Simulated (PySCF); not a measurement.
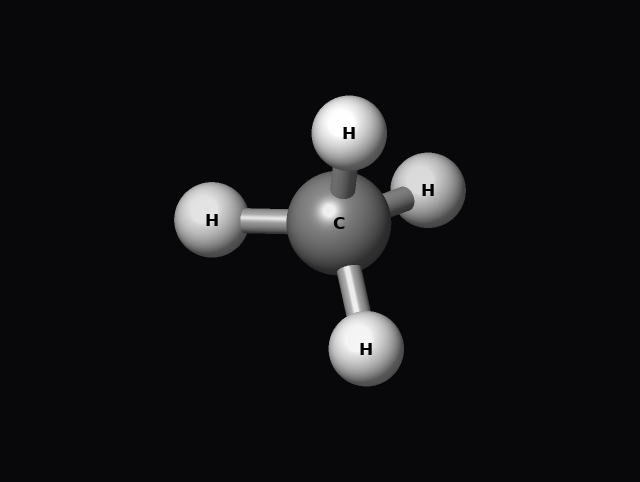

The picture shows a molecular structure as a ball-and-stick model. Every bond is drawn as one stick, whatever its order.

The computed structure is the end point of a PBE0-D4/def2-TZVP optimisation. No frequency run is at hand to confirm it as a minimum.

What does the picture show?

It has 5 atoms: 1 carbon and 4 hydrogen (CH₄). This geometry has Td symmetry. Coordination: 1 C tetrahedral.

Cost: the PBE0-D4/def2-TZVP relaxation behind this (5 atoms in its input) needed 4.9 s of wall time on 4 threads of virtual AMD Turin. The host was shared, so the time is rough.
